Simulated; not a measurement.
# GaN (model cell, started as NiAs type): from the cell to its phonons

How does GaN (model cell, started as NiAs type) vibrate, and is this structure a minimum?

Main program and level: unnamed code; DFT PBEsol, scalar-relativistic, plane waves, PAW; PAW set soft_1.

The structure was built from a prototype and need not be the compound's stable phase.

## Step 1: The starting structure

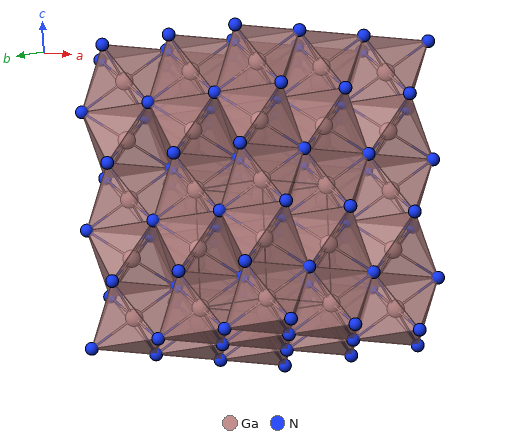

The cell as given, from a free direction (gallium pink, nitrogen blue). 2×2×2 cells are drawn. Some periodic images of atoms are drawn too.

## Step 2: Rough relaxation

A rough relaxation comes first, because large forces or stress need no tight tolerances yet.

Contents of input.yaml:

```yaml
crystal:
  lattice:
    - [2.85332, 0.0, 0.0]
    - [-1.42666, 2.47105, 0.0]
    - [0.0, 0.0, 4.56531]
  atoms:
    - { symbol: Ga, position: [0.0, 0.0, 0.0] }
    - { symbol: Ga, position: [0.0, 0.0, 0.5] }
    - { symbol: "N", position: [0.333333, 0.666667, 0.25] }
    - { symbol: "N", position: [0.666667, 0.333333, 0.75] }
kpoints:
  mp_grid: { grid: [9, 9, 4] }
hamiltonian:
  xc: pbesol
  pseudopotentials: { kind: paw, paw: { folder: soft_1 }, xc_functional: pbe }
scf:
  occupations: { method: gaussian, width: 0.1 }
output:
  forces: true
  stress: true
  eigenvalues: true
relax:
  adjacent_minimum: "off"
  f_tol: 0.05
  max_steps: 80
  cell: { stress_tol: 0.5 }
```

Command:

```bash
> dft run input.yaml --threads 4 --pin off --max-ram 10240MiB --backend cpu --events-out ev --progress --plain --runs-dir out
```

Numbers of over 12 decimals in the logs are rounded to 6 here.

The log of the run:

```text
[...]
F+E_penalty+E_count = -8243.43522336 eV   max|allowed force component| = 3.701e-16 eV/Å   (the final SCF, on the basis selected at the relaxed cell)
  cell:  # Å, volume = 38.4717 Å³
    - [2.968616, 0, 0.0]
    - [-1.484308, 2.570897, 0.0]
    - [0.0, 0.0, 5.040833]
  atoms:
    - { symbol: Ga, position: [0, 0, 0.0] }
    - { symbol: Ga, position: [0, 0, 0.500000] }
    - { symbol: N, position: [0.333333, 0.666667, 0.250000] }
    - { symbol: N, position: [0.666667, 0.333333, 0.750000] }
[key lines of the parts left out:]
SCF converged after 8 iterations
Free energy (F): -8243.435223 eV
Fermi energy:    13.411469 eV
P = ⅓ Tr σ = 0.0623 GPa (0.623 kbar)
```

Run time: 3.6 s. Hardware: 4 threads of AMD EPYC 7R13 (Zen 3), shared host; peak memory 0.4 GiB; 12 s of CPU time.

Step by step:

```
step  energy less that of the first step (eV)  largest force component (eV/Å)  pressure (GPa)  volume (Å³)
   1                                   0.0000                          0.0000           62.47        32.19
   2                                  -0.8686                          0.0000           29.82        34.69
   3                                  -1.1871                          0.0000            5.73        37.47
   4                                  -1.2051                          0.0000            0.97        38.13
   5                                  -1.2052                          0.0000           -0.06        38.30
  6*                                  -1.2400                          0.0000            1.12        38.30
   7                                  -1.2405                          0.0000            0.06        38.47
  8*                                  -1.2408                          0.0000            0.06        38.47
```

Relaxation steps marked * repeat the geometry before them on a plane-wave basis chosen anew for their cell, so energy and pressure can jump there.

Forces are held to the 24 operations that the run works with; a distortion that breaks them can't arise in this run.

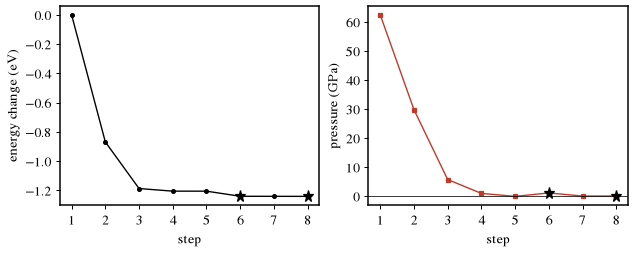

Energy and pressure along the relaxation. Stars mark steps on a basis chosen anew.

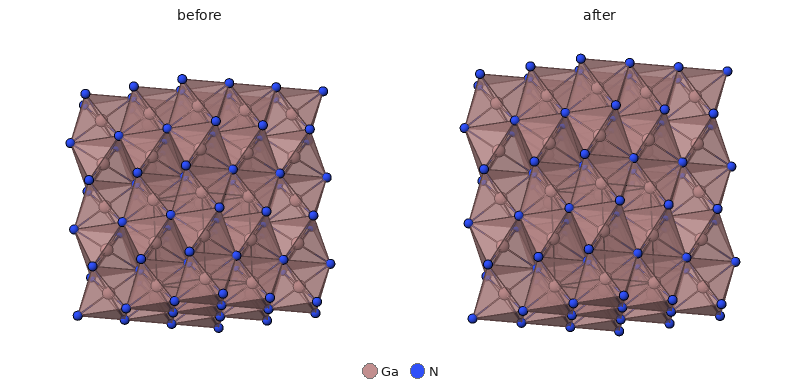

The structure before and after the relaxation, drawn at the same scale.

```
conventional cell, symmetrised  before  after   change
                         a (Å)   2.853  2.969   +4.0 %
                         b (Å)   2.853  2.969   +4.0 %
                         c (Å)   4.565  5.041  +10.4 %
              volume (Å³/atom)    8.05   9.62  +19.5 %
```

The relaxed structure:

```cif
data_structure
_symmetry_space_group_name_H-M 'P 1'
_symmetry_Int_Tables_number 1
_cell_length_a 2.9686
_cell_length_b 2.9686
_cell_length_c 5.0408
_cell_angle_alpha 90.000
_cell_angle_beta 90.000
_cell_angle_gamma 120.000
_cell_volume 38.47
loop_
_atom_site_label
_atom_site_type_symbol
_atom_site_fract_x
_atom_site_fract_y
_atom_site_fract_z
_atom_site_occupancy
Ga1 Ga 0.00000 0.00000 0.00000 1
Ga2 Ga 0.00000 0.00000 0.50000 1
N3 N 0.33333 0.66667 0.25000 1
N4 N 0.66667 0.33333 0.75000 1
```

A gap read on the k-mesh alone can miss the band edges.

Numbers from this step:

```
pressure           : 0.06227 GPa
gap on the k-mesh  : 1.220 eV
volume per atom    : 9.618 Å³
direct gap on mesh : 1.727 eV
```

In this step the volume went from 8.05 to 9.62 Å³/atom.

## Step 3: Bringing the structure to rest

Harmonic phonons are second derivatives at a point where the forces vanish, and they are wanted at zero stress, so atoms and cell are relaxed first.

input.yaml, the sections that differ from step 2:

```yaml
crystal:
  lattice:
    - [2.9686156845, 0.0, 0.0]
    - [-1.4843078422, 2.5708965968, 0.0]
    - [0.0, 0.0, 5.0408334087]
  atoms:
    - { symbol: Ga, position: [0.0, 0.0, 0.0] }
    - { symbol: Ga, position: [0.0, 0.0, 0.5] }
    - { symbol: "N", position: [0.3333333333, 0.6666666667, 0.25] }
    - { symbol: "N", position: [0.6666666667, 0.3333333333, 0.75] }
kpoints:
  mp_grid: { grid: [9, 9, 6] }
scf:
  occupations: { method: gaussian, width: 0.02 }
relax:
  adjacent_minimum: "off"
  f_tol: 0.005
  max_steps: 80
  cell: { stress_tol: 0.05 }
# hamiltonian, output: as in step 2
```

The log of the run:

```text
[...]
Crystal: 4 atoms, lattice volume = 38.472 Å³
Basis set: ecut = 420 eV, 737 PW (Γ), exchange–correlation on 40×40×72 points (8 copies of the dense FFT grid, shifted against one another)
Bands: 22, of which v1, the nominal top of the filled ones, is band 18 counted from 1 (17 counted from 0)
Symmetry: 24 space group operations
[...]
k-points: 48 of 486
[...]
--- Relaxed structure (3 steps of the walk, 3 accepted, 1 SCFs on fresh bases) ---
[...]
cell:  # Å, volume = 38.4828 Å³
    - [2.969029, -2.8871499372882072e-11, 0.0]
    - [-1.484515, 2.571255, 0.0]
    - [0.0, 0.0, 5.040892]
  atoms:
    - { symbol: Ga, position: [0, 0, 0] }
    - { symbol: Ga, position: [0, 0, 0.5] }
    - { symbol: N, position: [0.333333, 0.666667, 0.25] }
    - { symbol: N, position: [0.666667, 0.333333, 0.75] }
[key lines of the parts left out:]
SCF converged after 6 iterations
Free energy (F): -8243.434911 eV
Fermi energy:    13.401330 eV
P = ⅓ Tr σ = 0.0088 GPa (0.088 kbar)
```

Elapsed: 2.4 s, on 4 threads; peak memory 0.41 GiB.

Little changed from the start: no atom moved by 0.005 Å and no cell edge by 0.1 %.

This step gave:

```yaml
pressure: 0.008817 GPa
gap_on_the_k_mesh: 1.219 eV
volume_per_atom: 9.621 Å³
direct_gap_on_mesh: 1.725 eV
```

In this step the volume went from 9.62 to 9.62 Å³/atom.

## Step 4: Tight relaxation, k-mesh 9×9×6

Phonons need a cell at rest on their own settings, so the relaxation is repeated with tight tolerances on forces and stress, using the mesh and the filling of the phonon run that follows.

input.yaml, the sections that differ from step 3:

```yaml
crystal:
  lattice:
    - [2.9690292424, 0.0, 0.0]
    - [-1.4845146212, 2.5712547485, 0.0]
    - [0.0, 0.0, 5.0408918401]
  atoms:
    - { symbol: Ga, position: [0.0, 0.0, 0.0] }
    - { symbol: Ga, position: [0.0, 0.0, 0.5] }
    - { symbol: "N", position: [0.3333333333, 0.6666666667, 0.25] }
    - { symbol: "N", position: [0.6666666667, 0.3333333333, 0.75] }
scf:
  occupations: { method: fixed }
relax:
  adjacent_minimum: "off"
  f_tol: 0.001
  max_steps: 60
  cell: { stress_tol: 0.01 }
# kpoints, hamiltonian, output: as in step 3
```

The log of the run:

```text
[...]
Crystal: 4 atoms, lattice volume = 38.483 Å³
Basis set: ecut = 420 eV, 737 PW (Γ), exchange–correlation on 40×40×72 points (8 copies of the dense FFT grid, shifted against one another)
Bands: 22, of which v1, the nominal top of the filled ones, is band 18 counted from 1 (17 counted from 0)
Symmetry: 24 space group operations
[...]
k-points: 48 of 486
[...]
--- Relaxed structure (2 steps of the walk, 2 accepted, 1 SCFs on fresh bases) ---
[...]
cell:  # Å, volume = 38.4835 Å³
    - [2.969013, 0.0, 0.0]
    - [-1.484507, 2.571241, 0.0]
    - [0.0, 0.0, 5.041037]
  atoms:
    - { symbol: Ga, position: [0, 0, 0.0] }
    - { symbol: Ga, position: [0, 0, 0.500000] }
    - { symbol: N, position: [0.333333, 0.666667, 0.250000] }
    - { symbol: N, position: [0.666667, 0.333333, 0.750000] }
[key lines of the parts left out:]
SCF converged after 4 iterations
Free energy (F): -8243.434910 eV
Fermi energy:    12.791685 eV
P = ⅓ Tr σ = 0.0039 GPa (0.039 kbar)
```

Elapsed: 1.7 s, on 4 threads; peak memory 0.41 GiB.

Little changed from the start: no atom moved by 0.005 Å and no cell edge by 0.1 %.

Numbers from this step:

```
pressure           : 0.003928 GPa
gap on the k-mesh  : 1.218 eV
direct gap on mesh : 1.724 eV
```

The forces vanish by symmetry and the pressure is 0.004 GPa, within the tolerances set. The cell now holds 9.62 Å³/atom.

## Step 5: A first phonon run

The phonons are first tried on the mesh that the gap suggested.

input.yaml, the sections that differ from step 4:

```yaml
crystal:
  lattice:
    - [2.9690130579, 0.0, 0.0]
    - [-1.4845065289, 2.5712407323, 0.0]
    - [0.0, 0.0, 5.0410373536]
  atoms:
    - { symbol: Ga, position: [0.0, 0.0, 0.0] }
    - { symbol: Ga, position: [0.0, 0.0, 0.5] }
    - { symbol: "N", position: [0.3333333333, 0.6666666667, 0.25] }
    - { symbol: "N", position: [0.6666666667, 0.3333333333, 0.75] }
output:
  eigenvalues: true
phonons:
  method: dfpt
  dielectric: true
  rigid_motions: translations
  raman: true
# kpoints, hamiltonian, scf: as in step 4
# relax: removed
```

The log of the run:

```text
[...]
Crystal: 4 atoms, lattice volume = 38.484 Å³
Basis set: ecut = 420 eV, 737 PW (Γ), exchange–correlation on 40×40×72 points (8 copies of the dense FFT grid, shifted against one another)
Bands: 22, of which v1, the nominal top of the filled ones, is band 18 counted from 1 (17 counted from 0)
Symmetry: 24 space group operations
k-points: 140 of 486 (irreducible under 2 space group operations, time reversal used)
[...]
ω (cm⁻¹)  modes    IR ((D/Å)²/amu)  static Raman (Å⁴/amu)  depolarisation
[...]
308.93      2            94.2628                 0.0000               —
        404.53      2             0.0000                 0.0613           0.750
        418.13      1             0.0000                 0.0000               —
        597.76      1             0.0000                 0.0000               —
        602.62      1            54.3723                 0.0000               —
[key lines of the parts left out:]
SCF converged after 9 iterations
Free energy (F): -8243.434910 eV
Fermi energy:    12.791685 eV
```

Wall time 5 min (4 threads); peak memory 2.6 GiB; 18 min of CPU time.

Numbers from this step:

```
sum-rule residual before enforcement                    : 4.27e-5 eV/Å²
miss of the charge sum rule                             : 0.002012 e
estimated error of the dielectric tensor                : 0.02751
estimated error of the Born charges                     : 0.01453 e
point group                                             : 6/mmm
highest optical mode at the zone centre (no LO-TO term) : 597.8 cm⁻¹
lowest optical zone-centre mode                         : -19.78 cm⁻¹
mean high-frequency dielectric constant                 : 8.910
largest Born charge (third of the trace)                : 3.537 e
top of the zone-centre spectrum with the field          : 629.5 cm⁻¹
```

The highest optical mode at Γ without the field comes at 597.8 cm⁻¹, but the log warns of the mesh: “the force constants stand on the 9×9×6 k-mesh, whose period is 11.20 times the interband length at k = (0.0000, 0.0000, 0.0000), direct gap 1.724 eV, under 14: take them and everything formed from them as unconverged”.

## Step 6: Relaxing to small forces for the phonons, k-mesh 12×12×8

The k mesh is raised to 12×12×8 since a zone-centre run on the first mesh warned that it was too coarse for the force constants, and the cell is relaxed again on it.

input.yaml, the sections that differ from step 5:

```yaml
kpoints:
  mp_grid: { grid: [12, 12, 8] }
output:
  forces: true
  stress: true
  eigenvalues: true
relax:
  adjacent_minimum: "off"
  f_tol: 0.001
  max_steps: 60
  cell: { stress_tol: 0.01 }
# crystal, hamiltonian, scf: as in step 5
# phonons: removed
```

The log of the run:

```text
[...]
Crystal: 4 atoms, lattice volume = 38.484 Å³
Basis set: ecut = 420 eV, 737 PW (Γ), exchange–correlation on 40×40×72 points (8 copies of the dense FFT grid, shifted against one another)
Bands: 22, of which v1, the nominal top of the filled ones, is band 18 counted from 1 (17 counted from 0)
Symmetry: 24 space group operations
[...]
k-points: 95 of 1152
[...]
--- Relaxed structure (2 steps of the walk, 2 accepted, 1 SCFs on fresh bases) ---
[...]
cell:  # Å, volume = 38.4854 Å³
    - [2.969060, -2.88680464496871e-11, 0.0]
    - [-1.484530, 2.571282, 0.0]
    - [0.0, 0.0, 5.041126]
  atoms:
    - { symbol: Ga, position: [0, 0, 0] }
    - { symbol: Ga, position: [0, 0, 0.5] }
    - { symbol: N, position: [0.333333, 0.666667, 0.25] }
    - { symbol: N, position: [0.666667, 0.333333, 0.75] }
[key lines of the parts left out:]
SCF converged after 4 iterations
Free energy (F): -8243.435540 eV
Fermi energy:    12.797995 eV
P = ⅓ Tr σ = 0.0071 GPa (0.071 kbar)
```

Elapsed: 2.6 s, on 4 threads; peak memory 0.45 GiB.

Little changed from the start: no atom moved by 0.005 Å and no cell edge by 0.1 %.

This step gave:

```
pressure          : 0.007113 GPa
gap on the k-mesh : 1.211 eV
```

The forces vanish by symmetry and the pressure is 0.007 GPa, within the tolerances set. The cell now holds 9.62 Å³/atom.

(Continued in part 2 of 3.)

[Logs are printed without paths, hosts, clocks, repeated set-up lines and the standing remarks that a program may print on its own settings, such as how far it seeks lower states.]

[Hosts, paths, dates, database ids (printed as entryN), source tags and the programs' standing remarks are cut or masked in the printed files.]
